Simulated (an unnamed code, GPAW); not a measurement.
# A C8 chain between two In chains: relaxation, then transmission at several levels, part 2 of 4

Aim: the conductance of a C8 chain between two In chains after relaxation, and whether geometry, basis or functional moves it most.

GPAW 26.7.0 and the unnamed code; unnamed-code plane waves; relaxation of the junction with the lead ends held (the session's first sound run).

So far. Step 2 (Relaxation): The relaxation lowered the energy of the cell by 0.949 eV.

## (3) Plane-wave reference (PBE)

Plane waves give the reference curve, free of the bias of atom-centred orbitals.

This step: unnamed-code plane waves; Landauer transmission by layers, zero bias (unnamed code).

The input, input.yaml:

```yaml
crystal:
  lattice:
    - [9.0, 0.0, 0.0]
    - [0.0, 9.0, 0.0]
    - [0.0, 0.0, 45.4814]
  atoms:
    - { symbol: In, position: [0.5, 0.5, 0.0324308399] }
    - { symbol: In, position: [0.5, 0.5, 0.0972925196] }
    - { symbol: In, position: [0.5, 0.5, 0.1621541993] }
    - { symbol: In, position: [0.5, 0.5, 0.227015879] }
    - { symbol: In, position: [0.3860980095, 0.540166813, 0.2914858315] }
    - { symbol: In, position: [0.5383327478, 0.4826958609, 0.3545402985] }
    - { symbol: C, position: [0.4788467626, 0.5050117732, 0.4010188556] }
    - { symbol: C, position: [0.482059322, 0.5035781911, 0.4285040046] }
    - { symbol: C, position: [0.4817878522, 0.5038575486, 0.4580130289] }
    - { symbol: C, position: [0.4816734276, 0.5035123763, 0.4853931078] }
    - { symbol: C, position: [0.4815919141, 0.5039048336, 0.5147022169] }
    - { symbol: C, position: [0.4811518786, 0.5040326377, 0.5420820731] }
    - { symbol: C, position: [0.4809772785, 0.5043584355, 0.5715863304] }
    - { symbol: C, position: [0.477070609, 0.5061023786, 0.5990727781] }
    - { symbol: In, position: [0.5392332685, 0.4797241743, 0.6453202881] }
    - { symbol: In, position: [0.3907152035, 0.54389225, 0.7083942571] }
    - { symbol: In, position: [0.5, 0.5, 0.772984121] }
    - { symbol: In, position: [0.5, 0.5, 0.8378458007] }
    - { symbol: In, position: [0.5, 0.5, 0.9027074804] }
    - { symbol: In, position: [0.5, 0.5, 0.9675691601] }
kpoints:
  mp_grid: { grid: [1, 1, 2] }
hamiltonian:
  xc: pbe
scf:
  occupations: { method: fermi_dirac, width: 0.1 }
output:
  transmission:
    leads: [[0, 1]]
    e_range: [-2, 2]
    de: 0.025
    kmesh: [1, 1]
    reduced_basis: true
  write_potential: true
  write_density: true
  volumetric_format: npy
  elf: true
```

Command:

```console
$ dft run input.yaml --threads 4 --pin off --max-ram 8192MiB --backend cpu --events-out ev --progress --plain --runs-dir out
```

Numbers of over 12 decimals in the logs are rounded to 6 here.

Log:

```text
[...]
Crystal: 20 atoms, lattice volume = 3683.993 Å³
Basis set: ecut = 420 eV, 71941 PW (Γ)
Bands: 114, of which v1, the nominal top of the filled ones, is band 94 counted from 1 (93 counted from 0)
Symmetry: 1 space group operations
[...]
k-points: 2
[...]
SCF iter   1: F=—  HF=-69159.016012 eV  |F-HF|=—  |Δ(HF+E_count)|=         —  Δρ=1.99e-3  dr2=1.40e0  ethr=1.77e-3  ⟨swp⟩=6.5  Hψ=961  notcnv=0
[...]
SCF iter  12: F=-69158.945646 eV  HF=-69158.945646 eV  |F-HF|=8.43e-9  |Δ(HF+E_count)|=   2.33e-8  Δρ=4.29e-7  dr2=2.44e-8  ethr=5.32e-11  ⟨swp⟩=7.5  Hψ=579  notcnv=0
SCF 1 converged in 12 iterations: F = -69158.945646 eV  dr2 = 2.44e-8
[...]
transmission: 57 of 342 steps passed
transmission: 114 of 342 steps passed
[...]
transmission: 342 of 342 steps passed
WARN: The output density's exchange-correlation potential varies sharply where the density is thin. Do not read a vacuum level from v_tot or v_xc, or from such a field of the output density. On a cell that repeats whose density bears no net charge and no dipole along the vacuum's axis use v_es (v_loc + v_h of the components); under efield.dipole_correction with no amplitude use v_es + v_field, which holds any externa [...]
SCF converged after 12 iterations
Free energy (F): -69158.945646 eV
[...]
Internal energy: -69158.142602 eV  (E = F + TS)
E sigma→0 (E₀):  -69158.544124 eV
Entropy (-TS):   -0.803044 eV (-40.152 meV/atom)
Fermi energy:    -2.243204 eV
[...]
--- Band table (eV) ---
  k-point 0: bands = [... 90 lower, -2.4055, -2.3874, -2.3740, -2.2859, -2.2265, -2.1552, -2.0768, -1.9012, ... 16 higher]
  k-point 1: bands = [... 90 lower, -2.4594, -2.3848, -2.3698, -2.2971, -2.2337, -2.1274, -2.0176, -1.9637, ... 16 higher]
--- Transmission ---
  basis      : 717 plane waves across, 57 finite elements along
  points     : 1, standing for a mesh of 1 x 1
  filling    : by the input's occupations and mesh, since the crystals that have channels conduct as metals do. If one of these is a semiconductor, that mesh has misplaced its level
  energies   : 161 from -2.000000 to 2.000000 eV about the Fermi level, 0.025000 eV apart; the leads are filled to 0.000000 eV, and channels, transmission and decay are at 0.000000 eV
  crystal 0  : In1, at the sites [0, 1], period 2.9500 Å, over 23.60 Å; its Hamiltonian steps by up to 29.7 meV: too much for a lead, lay more layers or, if its atoms are ordered, name the step of that order
    offset         : up to 0.0000 Å between an atom of the period and one for which it stands
    filled         : 23.9 meV over the level at which it is neutral
    channels       : 3.000000e0 a spin
    conductance    : 2.8679e14 S/m² at 300 K; may be off by some 0.0 % by where its bands' edges are placed, 0.1 % from the distance to neutral
  junction   : crystal 0 to crystal 0, 0.00 to 42.53 Å
    transmission   : 1.321515e-1 a spin
    error estimate : 3.629503e-5 a spin from the reduction of the transverse basis, at the most 1.153681e-3 at 1.925000 eV
    conductance    : 1.2597e13 S/m² at 300 K (1.2598e13 on every other energy)
    error estimate : 0.0 % from the energy spacing and 0.0 % from band edges of the leads and from resonances (wavevectors taken as independent; lower de), 0.0 % from the reduction of the transverse basis, 29.3 % from the steps of its leads' Hamiltonians or their offsets (lay more layers), 11.9 % from the distance to neutral
    resistance     : 7.5896e-2 Ω µm² beyond half of each lead's own
```

Elapsed: 92 s, on 4 threads of Intel Xeon 6975P-C (Granite Rapids), shared host; peak memory 4.9 GiB; 3 min of CPU time.

Reading the cycles: dr2 is the Hartree energy of the density residual (eV), the measure of convergence; HF is the Harris–Foulkes estimate of the energy, which meets the free energy F at convergence.

This step gave:

* free energy: -69158.9456 eV
* lead level: 0 eV from the Fermi level
* transmission at the Fermi level (one spin): 0.1322
* open channels of the lead at the Fermi level (one spin): 3
* step of the potential along the lead: 29.7 meV
* offset of the lead: 0 Å
* filling of the lead less its bulk value, in size: 23.9 meV
* conductance: 0.1317 G₀

One spin. Table of transmission, zone mean by energy, zero at the Fermi level:

| energy (eV) | transmission, zone mean |
| --- | --- |
| -2.0000 | 0.368 |
| -1.7500 | 0 |
| -1.5000 | 0 |
| -1.2500 | 0 |
| -1.0000 | 0.00469 |
| -0.7500 | 0.00473 |
| -0.5000 | 0.00591 |
| -0.2500 | 0.0109 |
| 0.0000 | 0.132 |
| 0.2500 | 0.343 |
| 0.5000 | 0.947 |
| 0.7500 | 1.64 |
| 1.0000 | 1.88 |
| 1.2500 | 1.71 |
| 1.5000 | 1.81 |
| 1.6750 | 1.99 |
| 1.7500 | 1.95 |
| 2.0000 | 1.22 |

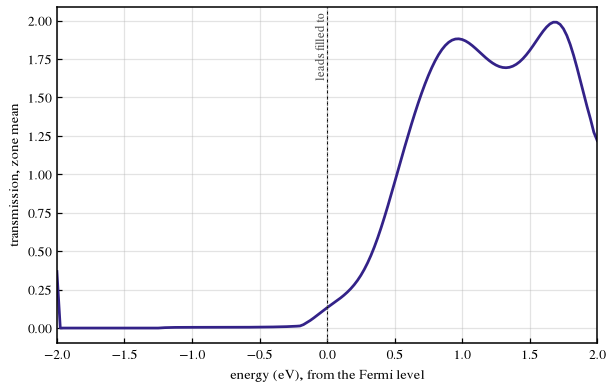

Transmission, zone mean, plotted against energy.

One spin. Table of open channels, zone mean by energy, zero at the Fermi level:

| energy (eV) | open channels, zone mean |
| --- | --- |
| -2.0000 | 1 |
| -1.7500 | 0 |
| -1.5000 | 0 |
| -1.2500 | 0 |
| -1.0000 | 1 |
| -0.7500 | 1 |
| -0.5000 | 1 |
| -0.2500 | 1 |
| 0.0000 | 3 |
| 0.2500 | 3 |
| 0.5000 | 3 |
| 0.7500 | 3 |
| 1.0000 | 3 |
| 1.2500 | 3 |
| 1.5000 | 3 |
| 1.7500 | 3 |
| 2.0000 | 3 |

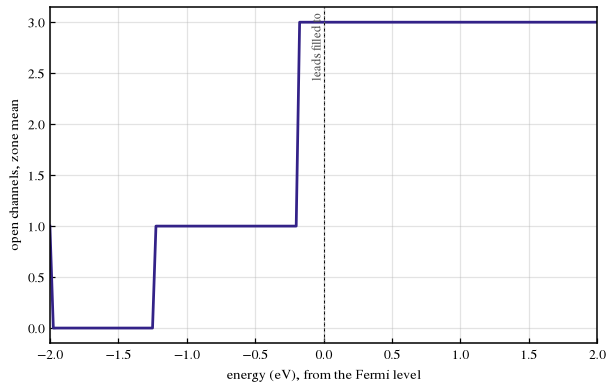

Open channels, zone mean, plotted against energy.

Crystal 0, spin -, k parallel (0, 0); distinct values, listed up to 1.5 1/Å. The Im kz of the slowest decaying states by energy, zero at the Fermi level:

| energy (eV) | decay 1 (Å⁻¹) | decay 2 (Å⁻¹) | decay 3 (Å⁻¹) | decay 4 (Å⁻¹) |
| --- | --- | --- | --- | --- |
| -2.000 | 0.629 | 0.629 | 1.10 | 1.22 |
| -1.500 | 0.0378 | 0.540 | 0.540 | 1.04 |
| -1.000 | 0.429 | 0.429 | 0.971 | 1.11 |
| -0.500 | 0.270 | 0.270 | 0.899 | 1.04 |
| 0.000 | 0.821 | 0.979 | 1.10 | 1.10 |
| 0.500 | 0.735 | 0.908 | 1.04 | 1.04 |
| 1.000 | 0.637 | 0.832 | 0.981 | 0.981 |
| 1.500 | 0.522 | 0.748 | 0.917 | 0.917 |
| 2.000 | 0.372 | 0.653 | 0.840 | 0.847 |

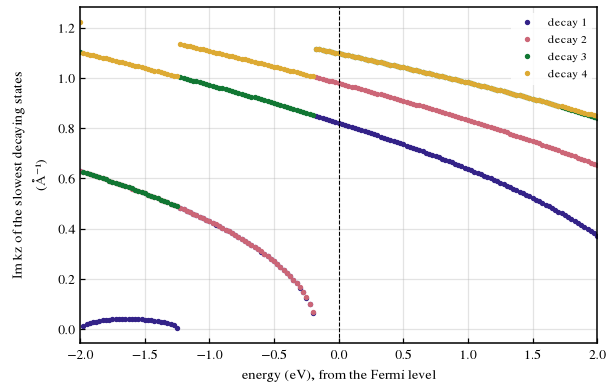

Im kz of the slowest decaying states, plotted against energy.

Crystal 0, spin -, k parallel (0, 0). Table of Re kz of states that move upwards by energy, zero at the Fermi level:

| energy (eV) | channel 1 (Å⁻¹) | channel 2 (Å⁻¹) | channel 3 (Å⁻¹) |
| --- | --- | --- | --- |
| -2.0000 | 1.06 | - | - |
| -1.7500 | - | - | - |
| -1.5000 | - | - | - |
| -1.2500 | - | - | - |
| -1.0000 | -1.01 | - | - |
| -0.7500 | -0.984 | - | - |
| -0.5000 | -0.957 | - | - |
| -0.2500 | -0.932 | - | - |
| 0.0000 | -0.907 | 0.205 | 0.205 |
| 0.2500 | -0.883 | 0.317 | 0.318 |
| 0.5000 | -0.860 | 0.401 | 0.401 |
| 0.7500 | -0.838 | 0.470 | 0.471 |
| 1.0000 | -0.815 | 0.532 | 0.532 |
| 1.2500 | -0.793 | 0.588 | 0.588 |
| 1.5000 | -0.772 | 0.641 | 0.641 |
| 1.7500 | -0.750 | 0.690 | 0.690 |
| 2.0000 | -0.730 | 0.738 | 0.738 |

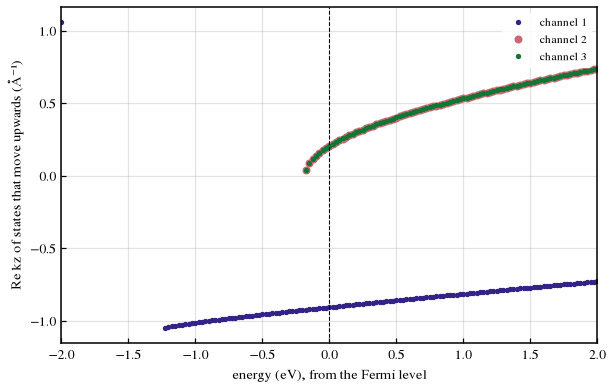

Re kz of states that move upwards against energy.

The electrostatic potential energy of an electron (with the applied field's), less the Fermi level, planar mean oscillates, so the rows of the table below give means over windows of 5 Å about each position, cut where the curve ends. Its first 14 maxima inside the range that stand out by 2 % of the span (Å: eV): 3.0: 3.27, 6.0: 3.28, 8.8: 3.22, 11.8: 3.09, 14.8: 3.16, 17.5: 3.63, 18.9: 3.92, 20.2: 4.01, 21.5: 4.08, 22.7: 4.09, 24.0: 4.08, 25.3: 4.01, 26.6: 3.92, 28.0: 3.63. Its first 14 minima: 1.4: 1.56, 4.4: 1.56, 7.4: 1.54, 10.4: 1.43, 13.2: 1.38, 16.1: 1.57, 18.2: 3.10, 19.5: 3.29, 20.8: 3.38, 22.0: 3.42, 23.5: 3.42, 24.7: 3.38, 26.0: 3.29, 27.3: 3.10.

Electrostatic potential energy of an electron (with the applied field's), less the Fermi level, planar mean against z; means over each step:

| z (Å) | electrostatic potential energy of an electron (with the applied field's), less the Fermi level, planar mean (eV) |
| --- | --- |
| 0 | 2.35 |
| 5 | 2.52 |
| 10 | 2.47 |
| 15 | 2.33 |
| 20 | 3.60 |
| 25 | 3.65 |
| 30 | 2.48 |
| 35 | 2.48 |
| 40 | 2.39 |
| 45 | 2.44 |

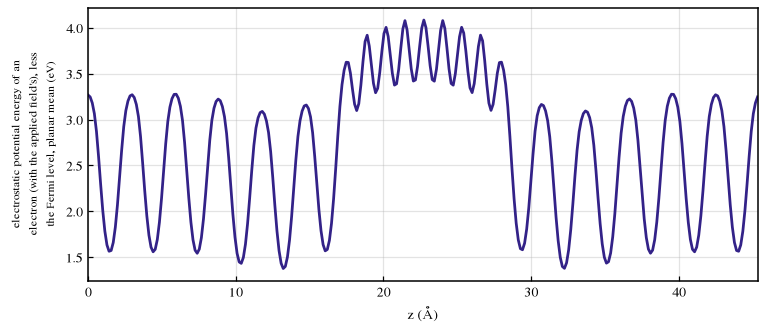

Electrostatic potential energy of an electron (with the applied field's), less the Fermi level, planar mean against z.

The valence density, planar mean oscillates, so the rows of the table below give means over windows of 2.98 Å about each position, cut where the curve ends. Its first 14 maxima inside the range that stand out by 2 % of the span (Å: e/Å³): 1.4: 0.143, 4.4: 0.144, 7.4: 0.144, 10.4: 0.143, 13.2: 0.143, 16.1: 0.141, 19.0: 0.0428, 21.6: 0.0419, 23.9: 0.0419, 26.4: 0.0428, 29.4: 0.141, 32.3: 0.143, 35.1: 0.143, 38.1: 0.144. Its first 14 minima: 3.0: 0.0117, 5.8: 0.0119, 8.8: 0.0120, 11.8: 0.0117, 14.6: 0.0125, 17.2: 0.0176, 20.2: 0.0340, 22.7: 0.0345, 25.3: 0.0340, 28.3: 0.0179, 30.8: 0.0125, 33.7: 0.0116, 36.7: 0.0120, 39.7: 0.0119.

Valence density, planar mean against z; means over each step:

| z (Å) | valence density, planar mean (e/Å³) |
| --- | --- |
| 1.49 | 0.0539 |
| 4.47 | 0.0540 |
| 7.45 | 0.0541 |
| 10.43 | 0.0540 |
| 13.41 | 0.0540 |
| 16.39 | 0.0563 |
| 19.37 | 0.0384 |
| 22.35 | 0.0387 |
| 25.33 | 0.0389 |
| 28.31 | 0.0580 |
| 31.29 | 0.0563 |
| 34.27 | 0.0545 |
| 37.25 | 0.0544 |
| 40.23 | 0.0543 |
| 43.21 | 0.0543 |

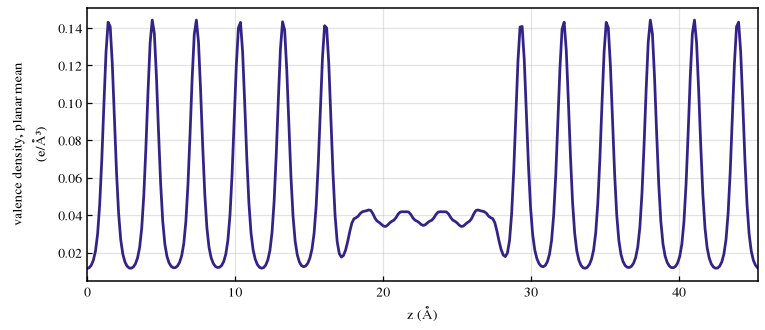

Valence density, planar mean, plotted against z.

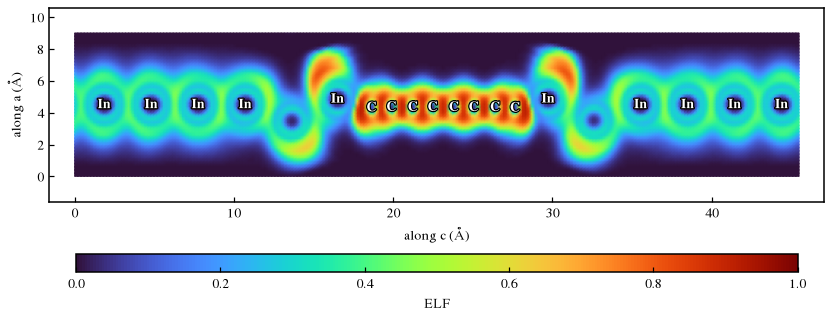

ELF in the ca plane at fractional y = 0.500, with atoms of In and C within 0.2 Å of it. It is the smooth field of the valence electrons, not physical close to the nuclei.

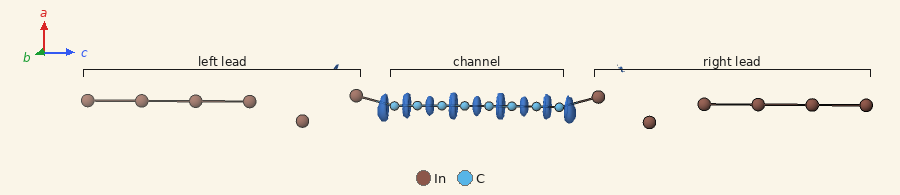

Surface of ELF = 0.83.

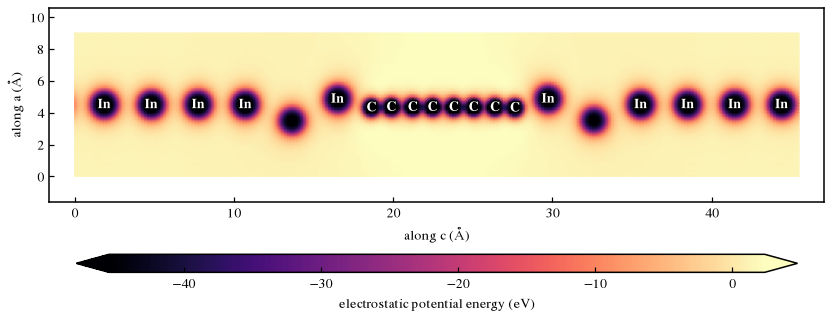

Electrostatic potential energy in the ca plane at fractional y = 0.500, with atoms of In and C within 0.2 Å of it. With pseudopotentials it is smooth inside the atoms' cores, unlike the true potential.

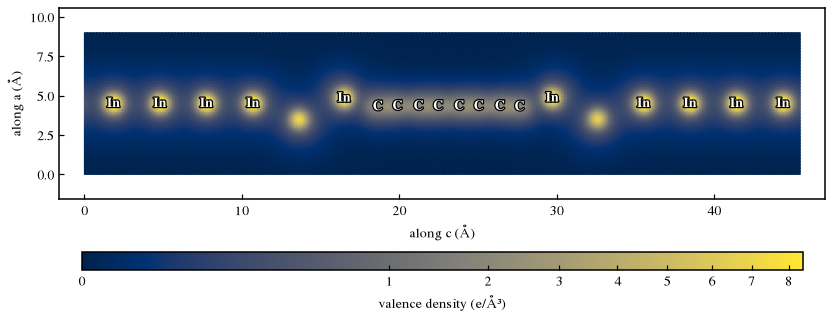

Valence density in the ca plane at fractional y = 0.500, with atoms of In and C within 0.2 Å of it. It is the smooth field of the valence electrons, not physical close to the nuclei. The colour scale is stretched toward low values.

The largest of the program's own error estimates on the conductance is 29 %. T at the Fermi level is 0.132; the potential still steps by 29.7 meV from one lead period to the next, more than the program accepts for a lead, so the cell is too short for a firm reference, and the program's own error estimates apply.

(Part 2 of 4 ends here.)

[Logs are printed without paths, hosts, clocks, repeated set-up lines and the standing remarks that a program may print on its own settings, such as how far it seeks lower states.]

[Hosts, paths, dates, database ids (printed as entryN), source tags and the programs' standing remarks are cut or masked in the printed files.]
